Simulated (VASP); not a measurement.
# Geometry relaxation, with input and output: AlFe (part 1 of 5)

AlFe (slab, 12 atoms in the cell), computed with Kohn-Sham DFT of a periodic cell, PBEsol, VASP PAW PBE potentials, recommended, no spin polarisation (VASP 6.6.1).

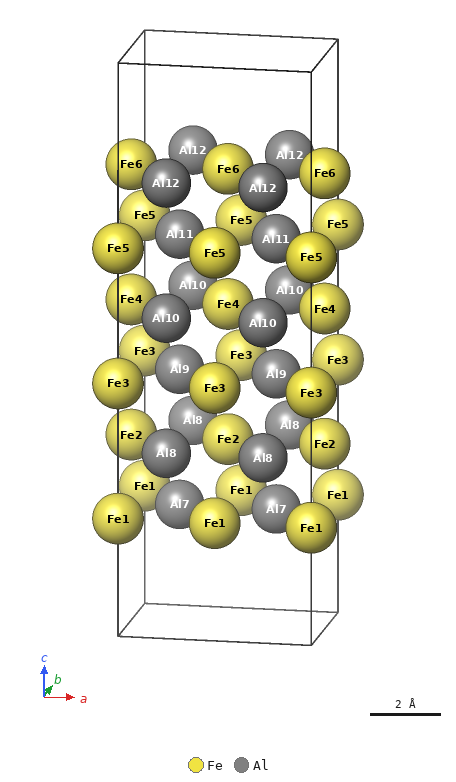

Figure 1. The structure as given in the input (spheres-only view of the 2 × 1 repeat of the cell, with the vacuum cut short, seen slightly off an axis; atoms are numbered from 1 in the order of the input). An atom can appear more than once, as a periodic image.

**INCAR**
```
PREC = Accurate ; ENCUT = 520
EDIFF = 1E-6 ; ISMEAR = 1
SIGMA = 0.1 ; LREAL = F
LASPH = T ; NELM = 120
ALGO = Fast ; ISIF = 2
LWAVE = F ; LCHARG = F
LDIPOL = T ; IDIPOL = 3
DIPOL = 0.5 0.5 0.500 ; GGA = PS
IBRION = 2 ; NSW = 90
EDIFFG = -0.01 ; KPAR = 4
```

**KPOINTS**
```
regular mesh
0
Gamma
  14 10 1
```

**POSCAR**
```
AlFe
1.0
    2.8404600000      0.0000000000      0.0000000000
    0.0000000000      4.0170170400      0.0000000000
    0.0000000000      0.0000000000     24.0425263400
Fe Al
6 6
Direct
    0.0000000000      0.0000000000      0.2911507700
    0.0000000000      0.5000000000      0.3746912900
    0.0000000000      0.0000000000      0.4582318200
    0.0000000000      0.5000000000      0.5417681800
    0.0000000000      0.0000000000      0.6253087100
    0.0000000000      0.5000000000      0.7088492300
    0.5000000000      0.5000000000      0.2911507700
    0.5000000000      0.0000000000      0.3746912900
    0.5000000000      0.5000000000      0.4582318200
    0.5000000000      0.0000000000      0.5417681800
    0.5000000000      0.5000000000      0.6253087100
    0.5000000000      0.0000000000      0.7088492300
```

Run on 4 threads of AMD EPYC (Zen 5), 450 GiB of memory available, shared host.

Run as:
```bash
cat potpaw_PBE.64/Fe/POTCAR potpaw_PBE.64/Al/POTCAR > POTCAR
mpirun -np 4 vasp_std > vasp.out
```

**OSZICAR**
```
N       E                     dE             d eps       ncg     rms          rms(c)
DAV:   1     0.526567807526E+03    0.52657E+03   -0.25920E+04  3840   0.153E+03
DAV:   2    -0.392381966793E+02   -0.56581E+03   -0.54986E+03  3848   0.395E+02
DAV:   3    -0.895879768537E+02   -0.50350E+02   -0.45615E+02  4672   0.147E+02
DAV:   4    -0.939960870579E+02   -0.44081E+01   -0.42102E+01  5824   0.431E+01
DAV:   5    -0.941606712748E+02   -0.16458E+00   -0.16350E+00  5968   0.755E+00    0.381E+01
RMM:   6    -0.148165480011E+03   -0.54005E+02   -0.48615E+02  5622   0.216E+02    0.131E+02
RMM:   7    -0.120958612453E+03    0.27207E+02   -0.10698E+02  5052   0.882E+01    0.615E+01
RMM:   8    -0.145527699430E+03   -0.24569E+02   -0.24224E+02  5321   0.130E+02    0.791E+01
RMM:   9    -0.910815187698E+02    0.54446E+02   -0.50355E+01  4002   0.659E+01    0.373E+01
RMM:  10    -0.811535479862E+02    0.99280E+01   -0.45623E+01  4444   0.489E+01    0.298E+01
RMM:  11    -0.770047118103E+02    0.41488E+01   -0.17880E+01  5059   0.200E+01    0.675E+00
RMM:  12    -0.772656884337E+02   -0.26098E+00   -0.46369E+00  5123   0.890E+00    0.648E+00
RMM:  13    -0.773864235386E+02   -0.12074E+00   -0.27072E+00  4610   0.969E+00    0.729E+00
RMM:  14    -0.774161139906E+02   -0.29690E-01   -0.17770E+00  5045   0.456E+00    0.505E+00
RMM:  15    -0.774465092820E+02   -0.30395E-01   -0.12435E+00  4566   0.453E+00    0.240E+00
RMM:  16    -0.775190371752E+02   -0.72528E-01   -0.69662E-01  5454   0.189E+00    0.228E+00
RMM:  17    -0.775831809720E+02   -0.64144E-01   -0.54739E-01  5272   0.110E+00    0.203E+00
RMM:  18    -0.776741000100E+02   -0.90919E-01   -0.66141E-01  4592   0.157E+00    0.226E+00
RMM:  19    -0.777610516193E+02   -0.86952E-01   -0.54736E-01  4365   0.121E+00    0.140E+00
RMM:  20    -0.778127002920E+02   -0.51649E-01   -0.42150E-01  5292   0.635E-01    0.132E+00
RMM:  21    -0.778414477566E+02   -0.28747E-01   -0.25574E-01  5149   0.424E-01    0.120E+00
RMM:  22    -0.778901661579E+02   -0.48718E-01   -0.28664E-01  4511   0.399E-01    0.996E-01
RMM:  23    -0.779327179616E+02   -0.42552E-01   -0.25653E-01  5110   0.331E-01    0.861E-01
RMM:  24    -0.779593737586E+02   -0.26656E-01   -0.20064E-01  5262   0.414E-01    0.561E-01
RMM:  25    -0.779738105051E+02   -0.14437E-01   -0.11498E-01  4526   0.219E-01    0.495E-01
RMM:  26    -0.779839679898E+02   -0.10157E-01   -0.76940E-02  4839   0.146E-01    0.465E-01
RMM:  27    -0.779927188107E+02   -0.87508E-02   -0.58856E-02  4896   0.190E-01    0.368E-01
RMM:  28    -0.779970455781E+02   -0.43268E-02   -0.36012E-02  5050   0.995E-02    0.339E-01
RMM:  29    -0.780000626095E+02   -0.30170E-02   -0.26151E-02  4717   0.781E-02    0.323E-01
RMM:  30    -0.780026238770E+02   -0.25613E-02   -0.21859E-02  5017   0.976E-02    0.294E-01
RMM:  31    -0.780046174564E+02   -0.19936E-02   -0.16492E-02  5231   0.816E-02    0.330E-01
RMM:  32    -0.780058395407E+02   -0.12221E-02   -0.13994E-02  6976   0.191E-01    0.182E-01
RMM:  33    -0.780071655215E+02   -0.13260E-02   -0.12210E-02  5729   0.103E-01    0.154E-01
RMM:  34    -0.780085025995E+02   -0.13371E-02   -0.11858E-02  4811   0.642E-02    0.159E-01
RMM:  35    -0.780098737546E+02   -0.13712E-02   -0.12887E-02  5248   0.790E-02    0.164E-01
RMM:  36    -0.780111729499E+02   -0.12992E-02   -0.12298E-02  4700   0.628E-02    0.133E-01
RMM:  37    -0.780126712127E+02   -0.14983E-02   -0.14130E-02  4694   0.686E-02    0.488E-02
RMM:  38    -0.780141784305E+02   -0.15072E-02   -0.14358E-02  4433   0.589E-02    0.237E-02
RMM:  39    -0.780159184590E+02   -0.17400E-02   -0.16582E-02  2905   0.536E-02    0.153E-02
RMM:  40    -0.780177789159E+02   -0.18605E-02   -0.17905E-02  2435   0.487E-02    0.156E-02
RMM:  41    -0.780199669297E+02   -0.21880E-02   -0.21059E-02  2442   0.485E-02    0.221E-02
RMM:  42    -0.780224343636E+02   -0.24674E-02   -0.23806E-02  2417   0.507E-02    0.275E-02
RMM:  43    -0.780252194064E+02   -0.27850E-02   -0.26836E-02  2403   0.489E-02    0.357E-02
RMM:  44    -0.780282966372E+02   -0.30772E-02   -0.29564E-02  2371   0.502E-02    0.451E-02
RMM:  45    -0.780317055631E+02   -0.34089E-02   -0.32716E-02  2534   0.580E-02    0.523E-02
RMM:  46    -0.780357638151E+02   -0.40583E-02   -0.38899E-02  2703   0.535E-02    0.597E-02
RMM:  47    -0.780406860805E+02   -0.49223E-02   -0.47037E-02  2383   0.536E-02    0.720E-02
RMM:  48    -0.780471598288E+02   -0.64737E-02   -0.61852E-02  2384   0.541E-02    0.793E-02
RMM:  49    -0.780557499718E+02   -0.85901E-02   -0.81618E-02  2388   0.569E-02    0.986E-02
RMM:  50    -0.780652911575E+02   -0.95412E-02   -0.89220E-02  2387   0.594E-02    0.119E-01
RMM:  51    -0.780740036782E+02   -0.87125E-02   -0.79122E-02  2469   0.626E-02    0.135E-01
RMM:  52    -0.780826202934E+02   -0.86166E-02   -0.77202E-02  2388   0.578E-02    0.152E-01
RMM:  53    -0.781073038633E+02   -0.24684E-01   -0.80217E-02  2386   0.608E-02    0.167E-01
RMM:  54    -0.781588084333E+02   -0.51505E-01   -0.22561E-01  2414   0.839E-02    0.165E-01
RMM:  55    -0.781735407554E+02   -0.14732E-01   -0.93496E-02  2584   0.125E-01    0.169E-01
RMM:  56    -0.781767836077E+02   -0.32429E-02   -0.28157E-02  2355   0.634E-02    0.172E-01
RMM:  57    -0.781804062179E+02   -0.36226E-02   -0.34121E-02  2304   0.550E-02    0.177E-01
RMM:  58    -0.781852186216E+02   -0.48124E-02   -0.45766E-02  2099   0.536E-02    0.184E-01
RMM:  59    -0.781915736711E+02   -0.63550E-02   -0.61397E-02  2236   0.525E-02    0.191E-01
RMM:  60    -0.781985460497E+02   -0.69724E-02   -0.67601E-02  2119   0.502E-02    0.198E-01
RMM:  61    -0.782044306511E+02   -0.58846E-02   -0.56654E-02  2300   0.486E-02    0.203E-01
RMM:  62    -0.782091554596E+02   -0.47248E-02   -0.44886E-02  2273   0.443E-02    0.206E-01
RMM:  63    -0.782128318666E+02   -0.36764E-02   -0.34237E-02  1881   0.363E-02    0.206E-01
RMM:  64    -0.782153993706E+02   -0.25675E-02   -0.23114E-02  2173   0.302E-02    0.203E-01
RMM:  65    -0.782171455838E+02   -0.17462E-02   -0.15228E-02  2078   0.247E-02    0.200E-01
RMM:  66    -0.782184017113E+02   -0.12561E-02   -0.10848E-02  2194   0.214E-02    0.198E-01
RMM:  67    -0.782192818785E+02   -0.88017E-03   -0.76651E-03  1883   0.184E-02    0.195E-01
RMM:  68    -0.782200284794E+02   -0.74660E-03   -0.65586E-03  1976   0.170E-02    0.194E-01
RMM:  69    -0.782207276821E+02   -0.69920E-03   -0.61740E-03  1359   0.156E-02    0.192E-01
RMM:  70    -0.782214643836E+02   -0.73670E-03   -0.65368E-03  1717   0.156E-02    0.192E-01
RMM:  71    -0.782222840905E+02   -0.81971E-03   -0.72870E-03  2270   0.198E-02    0.191E-01
RMM:  72    -0.782232637004E+02   -0.97961E-03   -0.87037E-03  2262   0.168E-02    0.191E-01
RMM:  73    -0.782245342102E+02   -0.12705E-02   -0.11230E-02  2218   0.168E-02    0.193E-01
RMM:  74    -0.782262133926E+02   -0.16792E-02   -0.14739E-02  2243   0.174E-02    0.195E-01
RMM:  75    -0.782284941158E+02   -0.22807E-02   -0.19734E-02  2179   0.182E-02    0.200E-01
RMM:  76    -0.782315885733E+02   -0.30945E-02   -0.26069E-02  2264   0.212E-02    0.207E-01
RMM:  77    -0.782353476766E+02   -0.37591E-02   -0.30349E-02  2257   0.219E-02    0.209E-01
RMM:  78    -0.782471765842E+02   -0.11829E-01   -0.44818E-02  2243   0.283E-02    0.205E-01
RMM:  79    -0.782555091885E+02   -0.83326E-02   -0.49267E-02  2486   0.492E-02    0.187E-01
RMM:  80    -0.782566482697E+02   -0.11391E-02   -0.57577E-03  2238   0.246E-02    0.188E-01
RMM:  81    -0.782568109721E+02   -0.16270E-03   -0.72844E-04  2210   0.120E-02    0.190E-01
RMM:  82    -0.782568387714E+02   -0.27799E-04   -0.37124E-04  2205   0.101E-02    0.188E-01
RMM:  83    -0.782568619791E+02   -0.23208E-04   -0.35074E-04  2194   0.696E-03    0.186E-01
RMM:  84    -0.782568982463E+02   -0.36267E-04   -0.35311E-04  2119   0.582E-03    0.186E-01
RMM:  85    -0.782569362741E+02   -0.38028E-04   -0.37871E-04  2096   0.553E-03    0.186E-01
RMM:  86    -0.782569655096E+02   -0.29235E-04   -0.41565E-04  3554   0.183E-02    0.182E-01
RMM:  87    -0.782570118886E+02   -0.46379E-04   -0.43990E-04  2241   0.853E-03    0.181E-01
RMM:  88    -0.782570635859E+02   -0.51697E-04   -0.49384E-04  2213   0.744E-03    0.181E-01
RMM:  89    -0.782571218457E+02   -0.58260E-04   -0.53296E-04  2148   0.620E-03    0.180E-01
RMM:  90    -0.782571860410E+02   -0.64195E-04   -0.60602E-04  1734   0.504E-03    0.180E-01
RMM:  91    -0.782571590152E+02    0.27026E-04   -0.87757E-04  6971   0.688E-02    0.153E-01
RMM:  92    -0.782572906043E+02   -0.13159E-03   -0.80848E-04  4987   0.306E-02    0.157E-01
RMM:  93    -0.782574321876E+02   -0.14158E-03   -0.93501E-04  5764   0.342E-02    0.172E-01
RMM:  94    -0.782575468799E+02   -0.11469E-03   -0.10136E-03  2492   0.116E-02    0.176E-01
RMM:  95    -0.782576819439E+02   -0.13506E-03   -0.11622E-03  2410   0.996E-03    0.181E-01
RMM:  96    -0.782577649986E+02   -0.83055E-04   -0.15160E-03  7044   0.790E-02    0.203E-01
RMM:  97    -0.782579480149E+02   -0.18302E-03   -0.15895E-03  5668   0.388E-02    0.209E-01
RMM:  98    -0.782581633009E+02   -0.21529E-03   -0.18218E-03  4345   0.260E-02    0.213E-01
RMM:  99    -0.782584396933E+02   -0.27639E-03   -0.20628E-03  5292   0.327E-02    0.221E-01
RMM: 100    -0.782587329525E+02   -0.29326E-03   -0.23904E-03  3760   0.200E-02    0.230E-01
RMM: 101    -0.782593235613E+02   -0.59061E-03   -0.32776E-03  7148   0.162E-01    0.378E-01
RMM: 102    -0.782596380948E+02   -0.31453E-03   -0.31726E-03  5318   0.441E-02    0.337E-01
RMM: 103    -0.782602070221E+02   -0.56893E-03   -0.36598E-03  6068   0.446E-02    0.368E-01
RMM: 104    -0.782606848166E+02   -0.47779E-03   -0.41699E-03  3162   0.185E-02    0.370E-01
RMM: 105    -0.782613891785E+02   -0.70436E-03   -0.47756E-03  6421   0.449E-02    0.401E-01
RMM: 106    -0.782613558368E+02    0.33342E-04   -0.63837E-03  7192   0.164E-01    0.240E-01
RMM: 107    -0.782619233383E+02   -0.56750E-03   -0.61342E-03  6311   0.451E-02    0.234E-01
RMM: 108    -0.782625873539E+02   -0.66402E-03   -0.64497E-03  5522   0.381E-02    0.219E-01
RMM: 109    -0.782633019119E+02   -0.71456E-03   -0.65439E-03  4835   0.292E-02    0.215E-01
RMM: 110    -0.782639939493E+02   -0.69204E-03   -0.63073E-03  4658   0.261E-02    0.214E-01
RMM: 111    -0.782646684458E+02   -0.67450E-03   -0.58284E-03  4581   0.275E-02    0.220E-01
RMM: 112    -0.782652400824E+02   -0.57164E-03   -0.51884E-03  2523   0.178E-02    0.217E-01
RMM: 113    -0.782657480105E+02   -0.50793E-03   -0.44950E-03  2334   0.111E-02    0.215E-01
RMM: 114    -0.782661910511E+02   -0.44304E-03   -0.38322E-03  2284   0.103E-02    0.215E-01
RMM: 115    -0.782665719675E+02   -0.38092E-03   -0.32763E-03  2241   0.965E-03    0.216E-01
RMM: 116    -0.782667063105E+02   -0.13434E-03   -0.29503E-03  7045   0.720E-02    0.147E-01
RMM: 117    -0.782670649058E+02   -0.35860E-03   -0.25989E-03  6322   0.440E-02    0.169E-01
RMM: 118    -0.782672560327E+02   -0.19113E-03   -0.23788E-03  5390   0.346E-02    0.132E-01
RMM: 119    -0.782674040385E+02   -0.14801E-03   -0.22596E-03  6957   0.609E-02    0.703E-02
RMM: 120    -0.782676389709E+02   -0.23493E-03   -0.21225E-03  5347   0.360E-02
   1 F= -.78267639E+02 E0= -.78267493E+02  d E =-.782676E+02
       N       E                     dE             d eps       ncg     rms          rms(c)
DAV:   1    -0.784143913207E+02   -0.14699E+00   -0.13000E+00  4016   0.529E+00    0.307E-01
RMM:   2    -0.784566194013E+02   -0.42228E-01   -0.12671E-01  3982   0.188E+00    0.311E+00
RMM:   3    -0.784300053482E+02    0.26614E-01   -0.37076E-02  3896   0.132E+00    0.954E-01
RMM:   4    -0.784273681126E+02    0.26372E-02   -0.83930E-03  4047   0.722E-01    0.554E-01
RMM:   5    -0.784257810991E+02    0.15870E-02   -0.27212E-03  3901   0.537E-01    0.121E-01
RMM:   6    -0.784257754920E+02    0.56071E-05   -0.10649E-03  4334   0.132E-01    0.614E-02
RMM:   7    -0.784257511510E+02    0.24341E-04   -0.29876E-04  3902   0.171E-01    0.443E-02
RMM:   8    -0.784257551222E+02   -0.39711E-05   -0.11094E-04  4672   0.613E-02    0.173E-02
RMM:   9    -0.784257568768E+02   -0.17547E-05   -0.30321E-05  4571   0.247E-02    0.102E-02
RMM:  10    -0.784257579621E+02   -0.10853E-05   -0.57159E-06  2894   0.103E-02    0.404E-03
RMM:  11    -0.784257588576E+02   -0.89549E-06   -0.10954E-06  2173   0.712E-03
   2 F= -.78425759E+02 E0= -.78425871E+02  d E =-.158120E+00
       N       E                     dE             d eps       ncg     rms          rms(c)
DAV:   1    -0.784304862476E+02   -0.47283E-02   -0.31671E+00  3856   0.834E+00    0.414E-01
RMM:   2    -0.785024479835E+02   -0.71962E-01   -0.99483E-02  3982   0.258E+00    0.444E+00
RMM:   3    -0.784422569668E+02    0.60191E-01   -0.32870E-02  3872   0.192E+00    0.153E+00
RMM:   4    -0.784339464103E+02    0.83106E-02   -0.14313E-02  4055   0.980E-01    0.602E-01
RMM:   5    -0.784317565281E+02    0.21899E-02   -0.48245E-03  3921   0.693E-01    0.141E-01
RMM:   6    -0.784317614398E+02   -0.49117E-05   -0.24502E-03  4467   0.203E-01    0.918E-02
RMM:   7    -0.784317531531E+02    0.82867E-05   -0.73437E-04  3953   0.260E-01    0.114E-01
RMM:   8    -0.784317237973E+02    0.29356E-04   -0.23342E-04  4475   0.105E-01    0.294E-02
RMM:   9    -0.784317257291E+02   -0.19318E-05   -0.89820E-05  5050   0.429E-02    0.838E-03
RMM:  10    -0.784317272120E+02   -0.14828E-05   -0.15344E-05  3809   0.146E-02    0.494E-03
RMM:  11    -0.784317278813E+02   -0.66930E-06   -0.25799E-06  2358   0.984E-03
   3 F= -.78431728E+02 E0= -.78431547E+02  d E =-.164089E+00
       N       E                     dE             d eps       ncg     rms          rms(c)
DAV:   1    -0.784368244876E+02   -0.50973E-02   -0.88076E-01  3872   0.450E+00    0.611E-01
RMM:   2    -0.787899180682E+02   -0.35309E+00   -0.21239E-01  3881   0.401E+00    0.102E+01
RMM:   3    -0.784563133480E+02    0.33360E+00   -0.10321E-01  3870   0.376E+00    0.185E+00
RMM:   4    -0.784361954266E+02    0.20118E-01   -0.14543E-02  3948   0.996E-01    0.290E-01
RMM:   5    -0.784358965367E+02    0.29889E-03   -0.54141E-03  4312   0.489E-01    0.182E-01
RMM:   6    -0.784357855942E+02    0.11094E-03   -0.18437E-03  4309   0.289E-01    0.439E-02
RMM:   7    -0.784358359160E+02   -0.50322E-04   -0.69991E-04  4985   0.124E-01    0.863E-02
RMM:   8    -0.784358173719E+02    0.18544E-04   -0.99258E-05  4578   0.541E-02    0.244E-02
RMM:   9    -0.784358173844E+02   -0.12456E-07   -0.24719E-05  4363   0.305E-02    0.140E-02
RMM:  10    -0.784358174109E+02   -0.26544E-07   -0.80328E-06  3350   0.142E-02
   4 F= -.78435817E+02 E0= -.78435501E+02  d E =-.408953E-02
       N       E                     dE             d eps       ncg     rms          rms(c)
DAV:   1    -0.784382122740E+02   -0.23949E-02   -0.80279E-01  3840   0.429E+00    0.592E-01
RMM:   2    -0.787713164719E+02   -0.33310E+00   -0.19952E-01  3882   0.389E+00    0.990E+00
RMM:   3    -0.784560873087E+02    0.31523E+00   -0.97544E-02  3872   0.365E+00    0.174E+00
RMM:   4    -0.784376065142E+02    0.18481E-01   -0.13407E-02  3951   0.947E-01    0.278E-01
RMM:   5    -0.784373281860E+02    0.27833E-03   -0.49346E-03  4295   0.473E-01    0.175E-01
RMM:   6    -0.784372243686E+02    0.10382E-03   -0.17312E-03  4323   0.281E-01    0.417E-02
RMM:   7    -0.784372715074E+02   -0.47139E-04   -0.65109E-04  4994   0.120E-01    0.831E-02
RMM:   8    -0.784372534590E+02    0.18048E-04   -0.91344E-05  4567   0.528E-02    0.236E-02
RMM:   9    -0.784372534384E+02    0.20521E-07   -0.23524E-05  4356   0.294E-02    0.136E-02
RMM:  10    -0.784372533523E+02    0.86129E-07   -0.73360E-06  3267   0.138E-02
```

Time and hardware: the PBEsol relaxation behind this (12 atoms in its input) needed 29 min on 4 MPI ranks of AMD EPYC 9R45 (Zen 5). The machine was shared with other jobs, which can slow a run.
